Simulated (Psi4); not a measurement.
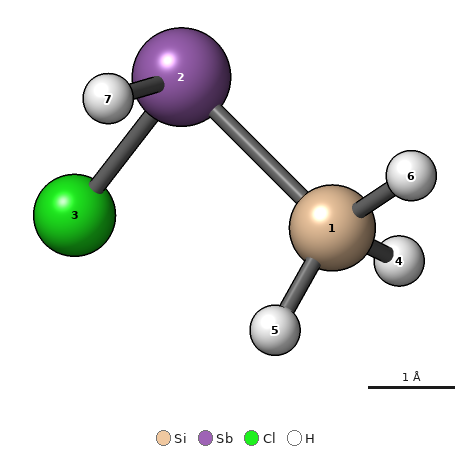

Figure 1. The structure (ball-and-stick view, seen at a tilt; atoms are numbered from 1 in the order of the input). Sticks mark near contacts. Bond lengths as drawn: Cl–Sb 2.37 Å, H–Sb 1.71 Å, H–Si 1.48 to 1.49 Å and Sb–Si 2.58 Å.

Property calculation of SiSbH4Cl

SiSbH4Cl, computed with PBE0/def2-TZVPP, RKS, dispersion D4, core potentials def2 (Psi4 1.11).

The geometry was optimised with PBE0/def2-TZVP (4 decimals).

### The input (clh4sbsi.py)
```python
import psi4
from rdkit import Chem

psi4.set_memory(3300000000)
psi4.set_num_threads(2)
psi4.core.set_output_file('clh4sbsi.out', False)

rd = Chem.SDMolSupplier('clh4sbsi.sdf', removeHs=False, sanitize=False)[0]
xyz = rd.GetConformer().GetPositions()
atoms = '\n'.join(f'{a.GetSymbol()} {x:.4f} {y:.4f} {z:.4f}' for a, (x, y, z) in zip(rd.GetAtoms(), xyz))
m = psi4.geometry('0 1\n' + atoms + '\nsymmetry c1')

psi4.set_options(dict(basis='def2-TZVPP', scf_type='df', dft_radial_points=99, dft_spherical_points=590))

e_tot, wfn = psi4.energy("PBE0-D4", return_wfn=True)
psi4.oeprop(wfn, "DIPOLE", "MULLIKEN_CHARGES", "LOWDIN_CHARGES", "WIBERG_LOWDIN_INDICES")
print(f'PBE0-D4 energy: {e_tot:.10f} Eh')
```

### File clh4sbsi.sdf
```

     RDKit          3D

  7  6  0  0  0  0  0  0  0  0999 V2000
   -0.9234    0.4332   -0.1034 Si  0  0  0  0  0  4  0  0  0  0  0  0
    0.7660   -1.4437    0.4452 Sb  0  0  0  0  0  3  0  0  0  0  0  0
    2.1550   -0.8452   -1.3759 Cl  0  0  0  0  0  0  0  0  0  0  0  0
   -1.6184    0.0684   -1.3640 H   0  0  0  0  0  0  0  0  0  0  0  0
   -0.2206    1.7299   -0.2635 H   0  0  0  0  0  0  0  0  0  0  0  0
   -1.9218    0.5267    0.9966 H   0  0  0  0  0  0  0  0  0  0  0  0
    1.5590   -0.4115    1.5602 H   0  0  0  0  0  0  0  0  0  0  0  0
  2  1  1  0
  3  2  1  0
  4  1  1  0
  5  1  1  0
  6  1  1  0
  7  2  1  0
M  END
$$$$
```

Machine: 2 threads of Intel Xeon @ 2.50GHz (Skylake/Cascade Lake), 189 GiB of memory available, shared host.

Run as:
```bash
python clh4sbsi.py
```

### Log
```
=> Loading Basis Set <=

    Name: DEF2-TZVPP
    Role: ORBITAL
    Keyword: BASIS

    !!!  WARNING: ECP capability is in beta. Please check occupations closely.  !!!

   => PBE0-D4(BJ,EEQ)ATM: Empirical Dispersion <=

        a1 =       0.400856
        a2 =       5.029288
       alp =      16.000000
        s6 =       1.000000
        s8 =       1.200655
        s9 =       1.000000
        ga =       3.000000
        gc =       2.000000
        wf =       6.000000

         ---------------------------------------------------------
                                   SCF
                              RKS Reference
                        2 Threads,   3147 MiB Core
         ---------------------------------------------------------

  ==> Geometry <==

    Molecular point group: c1
    Full point group: C1

    Geometry (in Angstrom), charge = 0, multiplicity = 1:

       Center              X                  Y                   Z               Mass
    ------------   -----------------  -----------------  -----------------  -----------------
         SI          -1.668112638958     1.444779349747    -0.123393998693    27.976926534650
         SB           0.021287361042    -0.432120650253     0.425206001307   120.903812000000
         CL           1.410287361042     0.166379349747    -1.395893998693    34.968852682000
         H           -2.363112638958     1.079979349747    -1.383993998693     1.007825032230
         H           -0.965312638958     2.741479349747    -0.283493998693     1.007825032230
         H           -2.666512638958     1.538279349747     0.976606001307     1.007825032230
         H            0.814287361042     0.600079349747     1.540206001307     1.007825032230

  Running in c1 symmetry.

  Rotational constants: A =      0.12439  B =      0.07612  C =      0.04884 [cm^-1]
  Rotational constants: A =   3729.16550  B =   2282.07200  C =   1464.07650 [MHz]
  Nuclear repulsion =  234.549133594598970

  Charge       = 0
  Multiplicity = 1
  Electrons    = 58
  Nalpha       = 29
  Nbeta        = 29

  ==> Algorithm <==

  SCF Algorithm Type is DF.
  DIIS enabled.
  MOM disabled.
  Fractional occupation disabled.
  Guess Type is SAD.
  Energy threshold   = 1.00e-06
  Density threshold  = 1.00e-06
  Integral threshold = 1.00e-12

  ==> Primary Basis <==

  Basis Set: DEF2-TZVPP
    Blend: DEF2-TZVPP
    Number of shells: 68
    Number of basis functions: 190
    Number of Cartesian functions: 215
    Spherical Harmonics?: true
    Max angular momentum: 3

  Core potential: DEF2-TZVPP
    Number of shells: 4
    Number of ECP primitives: 18
    Number of ECP core electrons: 28
    Max angular momentum: 3

  ==> DFT Potential <==

   => LibXC <=

    Version 7.1.2

   => Composite Functional: PBE0-D4BJEEQATM <=

    PBE0-d4bjeeqatm Hyb-GGA Exchange-Correlation Functional

    Deriv               =              1
    GGA                 =           TRUE
    Meta                =          FALSE

    Exchange Hybrid     =           TRUE
    MP2 Hybrid          =          FALSE

   => Exchange Functionals <=

    0.7500   Perdew, Burke & Ernzerhof

   => Exact (HF) Exchange <=

    0.2500               HF

   => Correlation Functionals <=

    1.0000   Perdew, Burke & Ernzerhof

   => LibXC Density Thresholds  <==

    XC_HYB_GGA_XC_PBEH:  1.00E-15

   => Molecular Quadrature <=

    Radial Scheme          =       TREUTLER
    Pruning Scheme         =           NONE
    Nuclear Scheme         =       TREUTLER

    Blocking Scheme        =         OCTREE
    BS radius alpha        =              1
    Pruning alpha          =              1
    Radial Points          =             99
    Spherical Points       =            590
    Total Points           =         387434
    Total Blocks           =           2823
    Max Points             =            256
    Max Functions          =            178
    Weights Tolerance      =       1.00E-15

   => Loading Basis Set <=

    Name: (DEF2-TZVPP AUX)
    Role: JKFIT
    Keyword: DF_BASIS_SCF

  ==> Integral Setup <==

  DFHelper Memory: AOs need 0.148 GiB; user supplied 0.910 GiB.
  SCF_SUBTYPE=INCORE selected. In-core MEM_DF algorithm will be used.
  Using in-core AOs.

  ==> MemDFJK: Density-Fitted J/K Matrices <==

    J tasked:                   Yes
    K tasked:                   Yes
    wK tasked:                   No
    Memory [MiB]:               931
    Algorithm:                 Core
    Schwarz Cutoff:           1E-12
    Mask sparsity (%):       7.0416
    Fitting Condition:        1E-10

   => Auxiliary Basis Set <=

  Basis Set: (DEF2-TZVPP AUX)
    Blend: DEF2-UNIVERSAL-JKFIT
    Number of shells: 146
    Number of basis functions: 546
    Number of Cartesian functions: 699
    Spherical Harmonics?: true
    Max angular momentum: 5

  Cached 100.0% of DFT collocation blocks in 1.395 [GiB].

  Minimum eigenvalue in the overlap matrix is 2.4088497947E-03.
  Reciprocal condition number of the overlap matrix is 4.5576864411E-04.
    Using symmetric orthogonalization.

  ==> Pre-Iterations <==

  SCF Guess: Superposition of Atomic Densities via on-the-fly atomic UHF (no occupation information).

   -------------------------
    Irrep   Nso     Nmo
   -------------------------
     A        190     190
   -------------------------
    Total     190     190
   -------------------------

  ==> Iterations <==

                           Total Energy        Delta E     RMS |[F,P]|

   @DF-RKS iter SAD:  -990.40173820478583   -9.90402e+02   0.00000e+00
   @DF-RKS iter   1:  -991.80449173752004   -1.40275e+00   4.60628e-03 ADIIS/DIIS
   @DF-RKS iter   2:  -991.78054314733345    2.39486e-02   4.90610e-03 ADIIS/DIIS
   @DF-RKS iter   3:  -992.13596121200396   -3.55418e-01   5.19293e-04 ADIIS/DIIS
   @DF-RKS iter   4:  -992.13861938153809   -2.65817e-03   2.12336e-04 ADIIS/DIIS
   @DF-RKS iter   5:  -992.13936865188555   -7.49270e-04   4.94374e-05 DIIS
   @DF-RKS iter   6:  -992.13941407052732   -4.54186e-05   1.17577e-05 DIIS
   @DF-RKS iter   7:  -992.13941582172777   -1.75120e-06   2.81616e-06 DIIS
   @DF-RKS iter   8:  -992.13941591338869   -9.16609e-08   8.29395e-07 DIIS
  Energy and wave function converged.

  ==> Post-Iterations <==

   Electrons on quadrature grid:
      Ntotal   =   57.9999990515 ; deviation = -9.485e-07

    Orbital Energies [Eh]
    ---------------------

    Doubly Occupied:

       1A   -101.686691     2A    -66.256730     3A     -9.512741
       4A     -7.245327     5A     -7.239334     6A     -7.239087
       7A     -5.789402     8A     -5.339257     9A     -4.011563
      10A     -4.005975    11A     -4.002529    12A     -3.673403
      13A     -3.672272    14A     -3.672012    15A     -1.349630
      16A     -1.346859    17A     -1.343861    18A     -1.340392
      19A     -1.338373    20A     -0.824621    21A     -0.606762
      22A     -0.537201    23A     -0.392763    24A     -0.379155
      25A     -0.369008    26A     -0.352714    27A     -0.340633
      28A     -0.306744    29A     -0.267509

    Virtual:

      30A     -0.066905    31A     -0.025047    32A     -0.003033
      33A      0.029410    34A      0.043176    35A      0.053889
      36A      0.106141    37A      0.113389    38A      0.120304
      39A      0.142873    40A      0.151296    41A      0.158226
      42A      0.171697    43A      0.181448    44A      0.190243
      45A      0.230508    46A      0.282134    47A      0.288514
      48A      0.297263    49A      0.313226    50A      0.324561
      51A      0.331510    52A      0.350002    53A      0.367847
      54A      0.384346    55A      0.405614    56A      0.427531
      57A      0.430364    58A      0.446677    59A      0.466706
      60A      0.489611    61A      0.525344    62A      0.537706
      63A      0.559304    64A      0.566896    65A      0.631213
      66A      0.651991    67A      0.670063    68A      0.692991
      69A      0.712493    70A      0.744987    71A      0.756630
      72A      0.802128    73A      0.819645    74A      0.837427
      75A      0.857559    76A      0.881475    77A      0.893433
      78A      0.908229    79A      0.936568    80A      0.959228
      81A      0.975526    82A      0.979935    83A      0.994457
      84A      1.047604    85A      1.066181    86A      1.086599
      87A      1.129134    88A      1.153349    89A      1.167660
      90A      1.181560    91A      1.231042    92A      1.242438
      93A      1.259033    94A      1.270191    95A      1.284494
      96A      1.303006    97A      1.322996    98A      1.360904
      99A      1.389976   100A      1.405146   101A      1.408354
     102A      1.436076   103A      1.446881   104A      1.499074
     105A      1.574443   106A      1.625227   107A      1.637772
     108A      1.774790   109A      1.788522   110A      1.866853
     111A      1.886506   112A      1.891540   113A      1.917161
     114A      2.094340   115A      2.103011   116A      2.110294
     117A      2.114090   118A      2.136747   119A      2.159789
     120A      2.244568   121A      2.259220   122A      2.300587
     123A      2.375957   124A      2.445578   125A      2.476713
     126A      2.516155   127A      2.531509   128A      2.575124
     129A      2.605004   130A      2.667251   131A      2.675983
     132A      2.760702   133A      2.795091   134A      2.804175
     135A      3.145677   136A      3.195114   137A      3.197992
     138A      3.240945   139A      3.283590   140A      3.328502
     141A      3.331515   142A      3.347073   143A      3.406145
     144A      3.434245   145A      3.460110   146A      3.470012
     147A      3.531700   148A      3.577049   149A      3.595525
     150A      3.604300   151A      3.661989   152A      3.707840
     153A      3.775613   154A      3.778866   155A      3.831997
     156A      3.867210   157A      3.921861   158A      3.936548
     159A      3.943094   160A      3.960250   161A      3.994513
     162A      4.110013   163A      4.112531   164A      4.412259
     165A      4.516876   166A      4.525316   167A      4.528093
     168A      4.643121   169A      4.649209   170A      4.711813
     171A      5.232992   172A      5.262873   173A      6.491246
     174A      6.764029   175A      6.776866   176A      8.087831
     177A      8.099153   178A      8.171428   179A      8.172922
     180A      8.224124   181A     10.768115   182A     10.792216
     183A     10.967567   184A     11.958528   185A     24.932708
     186A     39.228493   187A     39.264526   188A     39.350119
     189A     40.217242   190A    112.960092

    Final Occupation by Irrep:
              A
    DOCC [    29 ]
    NA   [    29 ]
    NB   [    29 ]

  @DF-RKS Final Energy:  -992.13941591338869

   => Energetics <=

    Nuclear Repulsion Energy =            234.5491335945989704
    One-Electron Energy =               -1927.2324169939968215
    Two-Electron Energy =                 753.4095177539946917
    DFT Exchange-Correlation Energy =     -52.8597035822175982
    Empirical Dispersion Energy =          -0.0059466857679409
    VV10 Nonlocal Energy =                  0.0000000000000000
    Total Energy =                       -992.1394159133886888

Computation Completed

Properties will be evaluated at   0.000000,   0.000000,   0.000000 [a0]

Properties computed using the SCF density matrix

 Multipole Moments:

 ------------------------------------------------------------------------------------
     Multipole            Electronic (a.u.)      Nuclear  (a.u.)        Total (a.u.)
 ------------------------------------------------------------------------------------

 L = 1.  Multiply by 2.5417464519 to convert [e a0] to [Debye]
 Dipole X            :          7.0579916           -7.6906809           -0.6326892
 Dipole Y            :        -36.1854605           36.0491758           -0.1362847
 Dipole Z            :         28.6850495          -28.0220909            0.6629585
 Magnitude           :                                                    0.9264897

 ------------------------------------------------------------------------------------

	total time  =         43 seconds =       0.72 minutes

Properties will be evaluated at   0.000000,   0.000000,   0.000000 [a0]
OEProp: No title given, name of density matrix used for the following properties is 'SCF density'

 Multipole Moments:

 ------------------------------------------------------------------------------------
     Multipole            Electronic (a.u.)      Nuclear  (a.u.)        Total (a.u.)
 ------------------------------------------------------------------------------------

 L = 1.  Multiply by 2.5417464519 to convert [e a0] to [Debye]
 Dipole X            :          7.0579916           -7.6906809           -0.6326892
 Dipole Y            :        -36.1854605           36.0491758           -0.1362847
 Dipole Z            :         28.6850495          -28.0220909            0.6629585
 Magnitude           :                                                    0.9264897

 ------------------------------------------------------------------------------------
  Mulliken Charges: (a.u.)
   Center  Symbol    Alpha    Beta     Spin     Total
       1    SI     6.94711  6.94711  0.00000  0.10578
       2    SB    11.28835 11.28835  0.00000  0.42330
       3    CL     8.67682  8.67682  0.00000 -0.35364
       4     H     0.51673  0.51673  0.00000 -0.03345
       5     H     0.51276  0.51276  0.00000 -0.02551
       6     H     0.52205  0.52205  0.00000 -0.04410
       7     H     0.53619  0.53619  0.00000 -0.07238

   Total alpha = 29.00000, Total beta = 29.00000, Total charge =  0.00000

  Lowdin Charges: (a.u.)
   Center  Symbol    Alpha    Beta     Spin     Total
       1    SI     6.87635  6.87635  0.00000  0.24731
       2    SB    11.38473 11.38473  0.00000  0.23054
       3    CL     8.52758  8.52758  0.00000 -0.05517
       4     H     0.54925  0.54925  0.00000 -0.09849
       5     H     0.54897  0.54897  0.00000 -0.09794
       6     H     0.55127  0.55127  0.00000 -0.10253
       7     H     0.56186  0.56186  0.00000 -0.12372

  Total alpha = 29.00000, Total beta = 29.00000, Total charge =  0.00000

  Wiberg Bond Indices using Orthogonal Lowdin Orbitals:

  Irrep: 1 Size: 7 x 7

                 1                   2                   3                   4                   5

    1     0.00000000000000     1.21635443606099     0.09628129423293     0.98592026937590     0.98494473995344
    2     1.21635443606099     0.00000000000000     1.51286229061675     0.05577876986880     0.05918367694005
    3     0.09628129423293     1.51286229061675     0.00000000000000     0.00188396029671     0.00308097371630
    4     0.98592026937590     0.05577876986880     0.00188396029671     0.00000000000000     0.03806591000600
    5     0.98494473995344     0.05918367694005     0.00308097371630     0.03806591000600     0.00000000000000
    6     0.98438788650416     0.05665983415225     0.00909924358742     0.03850860656782     0.03811657755689
    7     0.06938108934102     1.07381196882347     0.03809289120974     0.00544267640404     0.00191117880654

                 6                   7

    1     0.98438788650416     0.06938108934102
    2     0.05665983415225     1.07381196882347
    3     0.00909924358742     0.03809289120974
    4     0.03850860656782     0.00544267640404
    5     0.03811657755689     0.00191117880654
    6     0.00000000000000     0.00106095855578
    7     0.00106095855578     0.00000000000000

  Atomic Valences:

 #  #
 Irrep: 1
      1:    4.337269715468437
      2:    3.974650976462298
      3:    1.661300653659851
      4:    1.125600192519263
      5:    1.125303056979210
      6:    1.127833106924305
      7:    1.189700763140583
```

### Standard output
```
PBE0-D4 energy: -992.1394159134 Eh
```

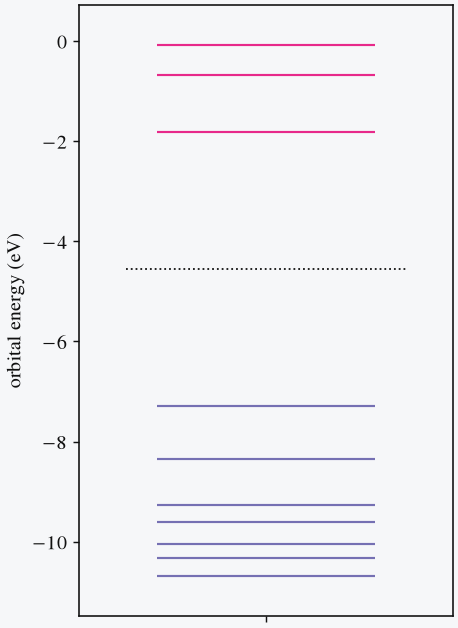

Figure 2. Orbital energies near the frontier; the dotted line parts filled from empty levels, and levels within 0.02 eV of each other stand side by side. Highest filled −7.28 eV, lowest empty −1.82 eV, 5.46 eV apart.

### Summary

- outcome: converged
- total energy: −992.139416 hartree
- dispersion energy: −0.005947 hartree
- basis functions: 190
- HOMO: −7.28 eV
- LUMO: −1.82 eV
- dipole moment: 2.35 D
- wall time: 47 s (CPU time 94 s)
- peak memory: 1.9 GiB
